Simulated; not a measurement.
# Molecular dynamics, with input and output: BSiH7O2 (part 1 of 3)

System: BSiH7O2.
Method: RKS B3LYP/def2-SVP.

It belongs to a series of runs on one base structure; here: dynamics from the highest image of the converged band.

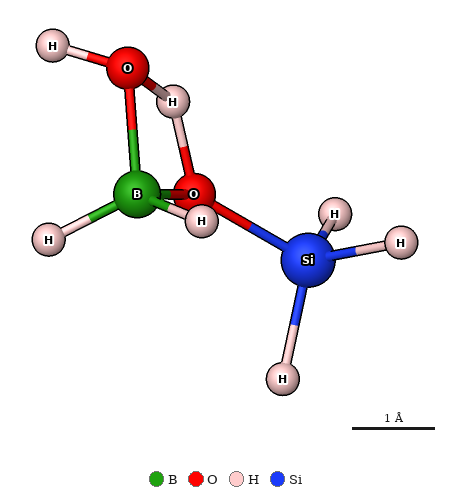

**Figure 1.** The structure as given in the input (ball-and-stick view, seen at a tilt).

The input
```yaml
crystal:
  periodic: [false, false, false]
  atoms:
    - { symbol: B, position_ang: [0.150746, 0.18272, 0.333552] }
    - { symbol: O, position_ang: [-0.744391, -0.738767, 1.196747] }
    - { symbol: H, position_ang: [-1.583558, -0.928489, 0.755727] }
    - { symbol: H, position_ang: [1.315374, -0.149151, 0.375997] }
    - { symbol: H, position_ang: [-0.342056, 0.434208, -0.7459] }
    - { symbol: O, position_ang: [-0.139805, 1.347201, 1.380893] }
    - { symbol: Si, position_ang: [0.915742, 2.448062, 2.113995] }
    - { symbol: H, position_ang: [2.09578, 1.74817, 2.692363] }
    - { symbol: H, position_ang: [1.353427, 3.430071, 1.087968] }
    - { symbol: H, position_ang: [0.147687, 3.128932, 3.190504] }
    - { symbol: H, position_ang: [-0.734447, 0.387942, 1.759955] }
basis:
  gaussian: { orbitals: def2-SVP }
hamiltonian:
  xc: b3lyp
md:
  timestep: 0.5
  n_steps: 200
  ensemble: nve
  temperature: 300.0
  initial_velocities: maxwell_boltzmann
  seed: 6531
```

Run on 2 threads of AMD EPYC (Zen 5), 64 GiB of memory available, shared host.

Launched with:
```bash
dft run input.yaml --threads 2 --pin off --max-ram 3072MiB --backend cpu --events-out ev --progress --plain --runs-dir out
```

The program's output
```
Engine: dft, x86_64-unknown-linux-gnu
Functional definition: B3LYP
  parameter a0 = 0.2
  parameter ax = 0.72
  parameter ac = 0.81
  exchange = (1 - a0 - ax)*slater_x + ax*b88_x + a0*exact_x
  correlation = (1 - ac)*vwn_rpa_c + ac*lyp_c
1006 factors; integrals over basis functions are off by at most 3.1e-4 eV
mean field evaluation 1: about -12752.2505 eV, gradient 5.5e1 eV
mean field evaluation 2: about -12744.3249 eV, gradient 8.6e1 eV
mean field evaluation 4: about -12757.6751 eV, gradient 4.2e0 eV
mean field evaluation 8: about -12757.7352 eV, gradient 5.0e-2 eV
mean field -12757.73524963 eV, -468.8381229204 hartree, gradient 8.3e-6 eV, S^2 0.000000; 0 other end points of the search recorded, 0 dependent functions left out
the calculation of the forces begins
reference -12757.73551861 eV, -468.8381328053 hartree; 21, 21 occupied and 74, 74 virtual orbitals, 1006 factors
md step     0: t =     0.00 fs  T =   300.0 K  F+E_penalty+E_count = -12757.73524963 eV  E_kin = 0.349002 eV  conserved = -12757.38624763 eV  (24 SCF iters)
these checks for a lower state are left out or cut short: starts, cluster_reference, orbital_swaps, neighbouring_geometries, increment
1006 factors; integrals over basis functions are off by at most 2.9e-4 eV
mean field evaluation 16: about -12757.6954 eV, gradient 1.1e0 eV
mean field -12757.72768503 eV, -468.8378449265 hartree, gradient 2.2e-5 eV, S^2 0.000000; 0 other end points of the search recorded, 0 dependent functions left out
the calculation of the forces begins
reference -12757.72795384 eV, -468.8378548052 hartree; 21, 21 occupied and 74, 74 virtual orbitals, 1006 factors
md step     1: t =     0.50 fs  T =   293.6 K  F+E_penalty+E_count = -12757.72768503 eV  E_kin = 0.341499 eV  conserved = -12757.38618604 eV  (29 SCF iters)
[... from here on the SCF iterations and repeated set-up lines of each step are left out, up to the last step ...]
md step     2: t =     1.00 fs  T =   275.5 K  F+E_penalty+E_count = -12757.70646057 eV  E_kin = 0.320484 eV  conserved = -12757.38597685 eV  (29 SCF iters)
md step     3: t =     1.50 fs  T =   248.7 K  F+E_penalty+E_count = -12757.67494962 eV  E_kin = 0.289293 eV  conserved = -12757.38565661 eV  (29 SCF iters)
md step     4: t =     2.00 fs  T =   217.4 K  F+E_penalty+E_count = -12757.63824494 eV  E_kin = 0.252953 eV  conserved = -12757.38529195 eV  (29 SCF iters)
md step     5: t =     2.50 fs  T =   186.7 K  F+E_penalty+E_count = -12757.60212015 eV  E_kin = 0.217158 eV  conserved = -12757.38496170 eV  (29 SCF iters)
md step     6: t =     3.00 fs  T =   160.8 K  F+E_penalty+E_count = -12757.57179445 eV  E_kin = 0.187057 eV  conserved = -12757.38473710 eV  (29 SCF iters)
md step     7: t =     3.50 fs  T =   142.8 K  F+E_penalty+E_count = -12757.55083337 eV  E_kin = 0.166176 eV  conserved = -12757.38465752 eV  (28 SCF iters)
md step     8: t =     4.00 fs  T =   133.9 K  F+E_penalty+E_count = -12757.54053259 eV  E_kin = 0.155813 eV  conserved = -12757.38471983 eV  (29 SCF iters)
md step     9: t =     4.50 fs  T =   133.3 K  F+E_penalty+E_count = -12757.53995545 eV  E_kin = 0.155072 eV  conserved = -12757.38488350 eV  (29 SCF iters)
md step    10: t =     5.00 fs  T =   138.8 K  F+E_penalty+E_count = -12757.54654482 eV  E_kin = 0.161455 eV  conserved = -12757.38508995 eV  (29 SCF iters)
md step    11: t =     5.50 fs  T =   147.6 K  F+E_penalty+E_count = -12757.55702292 eV  E_kin = 0.171738 eV  conserved = -12757.38528456 eV  (29 SCF iters)
md step    12: t =     6.00 fs  T =   157.1 K  F+E_penalty+E_count = -12757.56824821 eV  E_kin = 0.182817 eV  conserved = -12757.38543089 eV  (29 SCF iters)
md step    13: t =     6.50 fs  T =   165.3 K  F+E_penalty+E_count = -12757.57780764 eV  E_kin = 0.192294 eV  conserved = -12757.38551342 eV  (29 SCF iters)
md step    14: t =     7.00 fs  T =   170.9 K  F+E_penalty+E_count = -12757.58429205 eV  E_kin = 0.198761 eV  conserved = -12757.38553139 eV  (29 SCF iters)
md step    15: t =     7.50 fs  T =   173.5 K  F+E_penalty+E_count = -12757.58733435 eV  E_kin = 0.201843 eV  conserved = -12757.38549111 eV  (29 SCF iters)
md step    16: t =     8.00 fs  T =   173.7 K  F+E_penalty+E_count = -12757.58752711 eV  E_kin = 0.202126 eV  conserved = -12757.38540078 eV  (24 SCF iters)
md step    17: t =     8.50 fs  T =   172.8 K  F+E_penalty+E_count = -12757.58630014 eV  E_kin = 0.201031 eV  conserved = -12757.38526925 eV  (29 SCF iters)
md step    18: t =     9.00 fs  T =   172.5 K  F+E_penalty+E_count = -12757.58577231 eV  E_kin = 0.200663 eV  conserved = -12757.38510948 eV  (29 SCF iters)
md step    19: t =     9.50 fs  T =   175.0 K  F+E_penalty+E_count = -12757.58853324 eV  E_kin = 0.203592 eV  conserved = -12757.38494075 eV  (29 SCF iters)
md step    20: t =    10.00 fs  T =   182.7 K  F+E_penalty+E_count = -12757.59730801 eV  E_kin = 0.212514 eV  conserved = -12757.38479428 eV  (29 SCF iters)
md step    21: t =    10.50 fs  T =   197.5 K  F+E_penalty+E_count = -12757.61446787 eV  E_kin = 0.229760 eV  conserved = -12757.38470779 eV  (29 SCF iters)
md step    22: t =    11.00 fs  T =   220.7 K  F+E_penalty+E_count = -12757.64144037 eV  E_kin = 0.256722 eV  conserved = -12757.38471866 eV  (29 SCF iters)
md step    23: t =    11.50 fs  T =   252.1 K  F+E_penalty+E_count = -12757.67813899 eV  E_kin = 0.293287 eV  conserved = -12757.38485187 eV  (29 SCF iters)
md step    24: t =    12.00 fs  T =   290.1 K  F+E_penalty+E_count = -12757.72260299 eV  E_kin = 0.337498 eV  conserved = -12757.38510542 eV  (29 SCF iters)
md step    25: t =    12.50 fs  T =   331.5 K  F+E_penalty+E_count = -12757.77105482 eV  E_kin = 0.385614 eV  conserved = -12757.38544117 eV  (29 SCF iters)
md step    26: t =    13.00 fs  T =   372.0 K  F+E_penalty+E_count = -12757.81851195 eV  E_kin = 0.432730 eV  conserved = -12757.38578218 eV  (28 SCF iters)
md step    27: t =    13.50 fs  T =   407.4 K  F+E_penalty+E_count = -12757.85995349 eV  E_kin = 0.473923 eV  conserved = -12757.38603059 eV  (28 SCF iters)
md step    28: t =    14.00 fs  T =   434.7 K  F+E_penalty+E_count = -12757.89179041 eV  E_kin = 0.505690 eV  conserved = -12757.38610066 eV  (28 SCF iters)
md step    29: t =    14.50 fs  T =   453.1 K  F+E_penalty+E_count = -12757.91312304 eV  E_kin = 0.527160 eV  conserved = -12757.38596315 eV  (28 SCF iters)
md step    30: t =    15.00 fs  T =   464.5 K  F+E_penalty+E_count = -12757.92610154 eV  E_kin = 0.540415 eV  conserved = -12757.38568612 eV  (28 SCF iters)
md step    31: t =    15.50 fs  T =   472.3 K  F+E_penalty+E_count = -12757.93488298 eV  E_kin = 0.549469 eV  conserved = -12757.38541443 eV  (29 SCF iters)
md step    32: t =    16.00 fs  T =   479.8 K  F+E_penalty+E_count = -12757.94349486 eV  E_kin = 0.558207 eV  conserved = -12757.38528766 eV  (29 SCF iters)
md step    33: t =    16.50 fs  T =   488.7 K  F+E_penalty+E_count = -12757.95382857 eV  E_kin = 0.568486 eV  conserved = -12757.38534222 eV  (25 SCF iters)
md step    34: t =    17.00 fs  T =   498.2 K  F+E_penalty+E_count = -12757.96512171 eV  E_kin = 0.579629 eV  conserved = -12757.38549315 eV  (28 SCF iters)
md step    35: t =    17.50 fs  T =   506.8 K  F+E_penalty+E_count = -12757.97519515 eV  E_kin = 0.589585 eV  conserved = -12757.38561041 eV  (29 SCF iters)
md step    36: t =    18.00 fs  T =   513.0 K  F+E_penalty+E_count = -12757.98238297 eV  E_kin = 0.596774 eV  conserved = -12757.38560862 eV  (29 SCF iters)
md step    37: t =    18.50 fs  T =   516.9 K  F+E_penalty+E_count = -12757.98681227 eV  E_kin = 0.601325 eV  conserved = -12757.38548706 eV  (30 SCF iters)
md step    38: t =    19.00 fs  T =   520.2 K  F+E_penalty+E_count = -12757.99043768 eV  E_kin = 0.605132 eV  conserved = -12757.38530593 eV  (29 SCF iters)
md step    39: t =    19.50 fs  T =   525.2 K  F+E_penalty+E_count = -12757.99613161 eV  E_kin = 0.610988 eV  conserved = -12757.38514342 eV  (29 SCF iters)
md step    40: t =    20.00 fs  T =   534.2 K  F+E_penalty+E_count = -12758.00646526 eV  E_kin = 0.621401 eV  conserved = -12757.38506406 eV  (28 SCF iters)
md step    41: t =    20.50 fs  T =   548.1 K  F+E_penalty+E_count = -12758.02268084 eV  E_kin = 0.637577 eV  conserved = -12757.38510372 eV  (29 SCF iters)
md step    42: t =    21.00 fs  T =   566.3 K  F+E_penalty+E_count = -12758.04410596 eV  E_kin = 0.658839 eV  conserved = -12757.38526687 eV  (29 SCF iters)
md step    43: t =    21.50 fs  T =   586.7 K  F+E_penalty+E_count = -12758.06810036 eV  E_kin = 0.682579 eV  conserved = -12757.38552119 eV  (30 SCF iters)
md step    44: t =    22.00 fs  T =   605.8 K  F+E_penalty+E_count = -12758.09060389 eV  E_kin = 0.704809 eV  conserved = -12757.38579490 eV  (28 SCF iters)
md step    45: t =    22.50 fs  T =   620.0 K  F+E_penalty+E_count = -12758.10730786 eV  E_kin = 0.721323 eV  conserved = -12757.38598440 eV  (28 SCF iters)
md step    46: t =    23.00 fs  T =   626.9 K  F+E_penalty+E_count = -12758.11528249 eV  E_kin = 0.729291 eV  conserved = -12757.38599138 eV  (28 SCF iters)
md step    47: t =    23.50 fs  T =   626.4 K  F+E_penalty+E_count = -12758.11446635 eV  E_kin = 0.728681 eV  conserved = -12757.38578549 eV  (28 SCF iters)
md step    48: t =    24.00 fs  T =   621.1 K  F+E_penalty+E_count = -12758.10804209 eV  E_kin = 0.722579 eV  conserved = -12757.38546321 eV  (28 SCF iters)
md step    49: t =    24.50 fs  T =   615.2 K  F+E_penalty+E_count = -12758.10093268 eV  E_kin = 0.715718 eV  conserved = -12757.38521491 eV  (28 SCF iters)
md step    50: t =    25.00 fs  T =   611.8 K  F+E_penalty+E_count = -12758.09695031 eV  E_kin = 0.711757 eV  conserved = -12757.38519334 eV  (28 SCF iters)
md step    51: t =    25.50 fs  T =   611.3 K  F+E_penalty+E_count = -12758.09655410 eV  E_kin = 0.711169 eV  conserved = -12757.38538507 eV  (25 SCF iters)
md step    52: t =    26.00 fs  T =   611.5 K  F+E_penalty+E_count = -12758.09702345 eV  E_kin = 0.711395 eV  conserved = -12757.38562865 eV  (29 SCF iters)
md step    53: t =    26.50 fs  T =   609.5 K  F+E_penalty+E_count = -12758.09480422 eV  E_kin = 0.709048 eV  conserved = -12757.38575584 eV  (29 SCF iters)
md step    54: t =    27.00 fs  T =   603.7 K  F+E_penalty+E_count = -12758.08803318 eV  E_kin = 0.702329 eV  conserved = -12757.38570458 eV  (29 SCF iters)
md step    55: t =    27.50 fs  T =   594.9 K  F+E_penalty+E_count = -12758.07754084 eV  E_kin = 0.692014 eV  conserved = -12757.38552649 eV  (29 SCF iters)
md step    56: t =    28.00 fs  T =   585.2 K  F+E_penalty+E_count = -12758.06613318 eV  E_kin = 0.680807 eV  conserved = -12757.38532588 eV  (30 SCF iters)
md step    57: t =    28.50 fs  T =   577.5 K  F+E_penalty+E_count = -12758.05699359 eV  E_kin = 0.671791 eV  conserved = -12757.38520256 eV  (29 SCF iters)
md step    58: t =    29.00 fs  T =   573.3 K  F+E_penalty+E_count = -12758.05210694 eV  E_kin = 0.666888 eV  conserved = -12757.38521844 eV  (29 SCF iters)
md step    59: t =    29.50 fs  T =   572.4 K  F+E_penalty+E_count = -12758.05125205 eV  E_kin = 0.665865 eV  conserved = -12757.38538727 eV  (29 SCF iters)
md step    60: t =    30.00 fs  T =   572.6 K  F+E_penalty+E_count = -12758.05178070 eV  E_kin = 0.666109 eV  conserved = -12757.38567172 eV  (29 SCF iters)
md step    61: t =    30.50 fs  T =   570.1 K  F+E_penalty+E_count = -12758.04923727 eV  E_kin = 0.663253 eV  conserved = -12757.38598415 eV  (28 SCF iters)
md step    62: t =    31.00 fs  T =   560.9 K  F+E_penalty+E_count = -12758.03876494 eV  E_kin = 0.652562 eV  conserved = -12757.38620327 eV  (28 SCF iters)
md step    63: t =    31.50 fs  T =   542.3 K  F+E_penalty+E_count = -12758.01704529 eV  E_kin = 0.630842 eV  conserved = -12757.38620315 eV  (28 SCF iters)
md step    64: t =    32.00 fs  T =   514.3 K  F+E_penalty+E_count = -12757.98422965 eV  E_kin = 0.598313 eV  conserved = -12757.38591632 eV  (29 SCF iters)
md step    65: t =    32.50 fs  T =   480.9 K  F+E_penalty+E_count = -12757.94490278 eV  E_kin = 0.559501 eV  conserved = -12757.38540226 eV  (29 SCF iters)
md step    66: t =    33.00 fs  T =   448.9 K  F+E_penalty+E_count = -12757.90706452 eV  E_kin = 0.522198 eV  conserved = -12757.38486647 eV  (29 SCF iters)
md step    67: t =    33.50 fs  T =   425.0 K  F+E_penalty+E_count = -12757.87896621 eV  E_kin = 0.494409 eV  conserved = -12757.38455744 eV  (29 SCF iters)
md step    68: t =    34.00 fs  T =   413.3 K  F+E_penalty+E_count = -12757.86537382 eV  E_kin = 0.480780 eV  conserved = -12757.38459406 eV  (29 SCF iters)
md step    69: t =    34.50 fs  T =   413.4 K  F+E_penalty+E_count = -12757.86578755 eV  E_kin = 0.480907 eV  conserved = -12757.38488077 eV  (25 SCF iters)
md step    70: t =    35.00 fs  T =   421.7 K  F+E_penalty+E_count = -12757.87581831 eV  E_kin = 0.490613 eV  conserved = -12757.38520550 eV  (30 SCF iters)
md step    71: t =    35.50 fs  T =   434.0 K  F+E_penalty+E_count = -12757.89034708 eV  E_kin = 0.504942 eV  conserved = -12757.38540517 eV  (26 SCF iters)
md step    72: t =    36.00 fs  T =   447.5 K  F+E_penalty+E_count = -12757.90605192 eV  E_kin = 0.520606 eV  conserved = -12757.38544568 eV  (29 SCF iters)
md step    73: t =    36.50 fs  T =   461.3 K  F+E_penalty+E_count = -12757.92204681 eV  E_kin = 0.536657 eV  conserved = -12757.38539015 eV  (28 SCF iters)
md step    74: t =    37.00 fs  T =   475.9 K  F+E_penalty+E_count = -12757.93900243 eV  E_kin = 0.553673 eV  conserved = -12757.38532940 eV  (29 SCF iters)
md step    75: t =    37.50 fs  T =   492.1 K  F+E_penalty+E_count = -12757.95775932 eV  E_kin = 0.572426 eV  conserved = -12757.38533330 eV  (29 SCF iters)
md step    76: t =    38.00 fs  T =   509.5 K  F+E_penalty+E_count = -12757.97820654 eV  E_kin = 0.592772 eV  conserved = -12757.38543420 eV  (29 SCF iters)
md step    77: t =    38.50 fs  T =   527.0 K  F+E_penalty+E_count = -12757.99875694 eV  E_kin = 0.613135 eV  conserved = -12757.38562227 eV  (30 SCF iters)
md step    78: t =    39.00 fs  T =   542.1 K  F+E_penalty+E_count = -12758.01650512 eV  E_kin = 0.630659 eV  conserved = -12757.38584646 eV  (29 SCF iters)
md step    79: t =    39.50 fs  T =   551.9 K  F+E_penalty+E_count = -12758.02805891 eV  E_kin = 0.642042 eV  conserved = -12757.38601654 eV  (30 SCF iters)
md step    80: t =    40.00 fs  T =   554.4 K  F+E_penalty+E_count = -12758.03096263 eV  E_kin = 0.644937 eV  conserved = -12757.38602515 eV  (29 SCF iters)
md step    81: t =    40.50 fs  T =   549.8 K  F+E_penalty+E_count = -12758.02535960 eV  E_kin = 0.639566 eV  conserved = -12757.38579329 eV  (30 SCF iters)
md step    82: t =    41.00 fs  T =   541.4 K  F+E_penalty+E_count = -12758.01512537 eV  E_kin = 0.629782 eV  conserved = -12757.38534383 eV  (29 SCF iters)
md step    83: t =    41.50 fs  T =   535.1 K  F+E_penalty+E_count = -12758.00738142 eV  E_kin = 0.622532 eV  conserved = -12757.38484895 eV  (29 SCF iters)
md step    84: t =    42.00 fs  T =   537.4 K  F+E_penalty+E_count = -12758.00978699 eV  E_kin = 0.625218 eV  conserved = -12757.38456933 eV  (29 SCF iters)
md step    85: t =    42.50 fs  T =   551.8 K  F+E_penalty+E_count = -12758.02659413 eV  E_kin = 0.641907 eV  conserved = -12757.38468708 eV  (29 SCF iters)
md step    86: t =    43.00 fs  T =   576.6 K  F+E_penalty+E_count = -12758.05595501 eV  E_kin = 0.670793 eV  conserved = -12757.38516213 eV  (30 SCF iters)
md step    87: t =    43.50 fs  T =   605.8 K  F+E_penalty+E_count = -12758.09051228 eV  E_kin = 0.704746 eV  conserved = -12757.38576579 eV  (25 SCF iters)
md step    88: t =    44.00 fs  T =   631.4 K  F+E_penalty+E_count = -12758.12081679 eV  E_kin = 0.734570 eV  conserved = -12757.38624725 eV  (29 SCF iters)
md step    89: t =    44.50 fs  T =   647.0 K  F+E_penalty+E_count = -12758.13918239 eV  E_kin = 0.752717 eV  conserved = -12757.38646508 eV  (29 SCF iters)
md step    90: t =    45.00 fs  T =   649.5 K  F+E_penalty+E_count = -12758.14195162 eV  E_kin = 0.755540 eV  conserved = -12757.38641203 eV  (29 SCF iters)
md step    91: t =    45.50 fs  T =   639.2 K  F+E_penalty+E_count = -12758.12972968 eV  E_kin = 0.743567 eV  conserved = -12757.38616277 eV  (29 SCF iters)
md step    92: t =    46.00 fs  T =   619.3 K  F+E_penalty+E_count = -12758.10627363 eV  E_kin = 0.720452 eV  conserved = -12757.38582130 eV  (30 SCF iters)
md step    93: t =    46.50 fs  T =   594.3 K  F+E_penalty+E_count = -12758.07686099 eV  E_kin = 0.691374 eV  conserved = -12757.38548659 eV  (30 SCF iters)
md step    94: t =    47.00 fs  T =   568.6 K  F+E_penalty+E_count = -12758.04669532 eV  E_kin = 0.661458 eV  conserved = -12757.38523769 eV  (29 SCF iters)
md step    95: t =    47.50 fs  T =   545.4 K  F+E_penalty+E_count = -12758.01965385 eV  E_kin = 0.634535 eV  conserved = -12757.38511869 eV  (29 SCF iters)
md step    96: t =    48.00 fs  T =   526.5 K  F+E_penalty+E_count = -12757.99761088 eV  E_kin = 0.612485 eV  conserved = -12757.38512544 eV  (28 SCF iters)
md step    97: t =    48.50 fs  T =   511.7 K  F+E_penalty+E_count = -12757.98053105 eV  E_kin = 0.595329 eV  conserved = -12757.38520213 eV  (29 SCF iters)
md step    98: t =    49.00 fs  T =   500.4 K  F+E_penalty+E_count = -12757.96737188 eV  E_kin = 0.582116 eV  conserved = -12757.38525637 eV  (29 SCF iters)
md step    99: t =    49.50 fs  T =   491.9 K  F+E_penalty+E_count = -12757.95747673 eV  E_kin = 0.572262 eV  conserved = -12757.38521512 eV  (30 SCF iters)
md step   100: t =    50.00 fs  T =   487.0 K  F+E_penalty+E_count = -12757.95161007 eV  E_kin = 0.566516 eV  conserved = -12757.38509410 eV  (30 SCF iters)
md step   101: t =    50.50 fs  T =   487.1 K  F+E_penalty+E_count = -12757.95163161 eV  E_kin = 0.566613 eV  conserved = -12757.38501819 eV  (30 SCF iters)
md step   102: t =    51.00 fs  T =   492.9 K  F+E_penalty+E_count = -12757.95858927 eV  E_kin = 0.573452 eV  conserved = -12757.38513726 eV  (29 SCF iters)
md step   103: t =    51.50 fs  T =   502.9 K  F+E_penalty+E_count = -12757.97053074 eV  E_kin = 0.585045 eV  conserved = -12757.38548539 eV  (29 SCF iters)
md step   104: t =    52.00 fs  T =   512.4 K  F+E_penalty+E_count = -12757.98206185 eV  E_kin = 0.596136 eV  conserved = -12757.38592594 eV  (29 SCF iters)
md step   105: t =    52.50 fs  T =   515.9 K  F+E_penalty+E_count = -12757.98640210 eV  E_kin = 0.600154 eV  conserved = -12757.38624860 eV  (25 SCF iters)
md step   106: t =    53.00 fs  T =   509.1 K  F+E_penalty+E_count = -12757.97855965 eV  E_kin = 0.592250 eV  conserved = -12757.38631014 eV  (29 SCF iters)
```

Run time: the B3LYP/def2-SVP dynamics run behind this (11 atoms in its input) took 3.3 min of wall time on 2 threads of AMD EPYC 9R45 (Zen 5). The machine was shared, so the time is rough. The program was a development build.
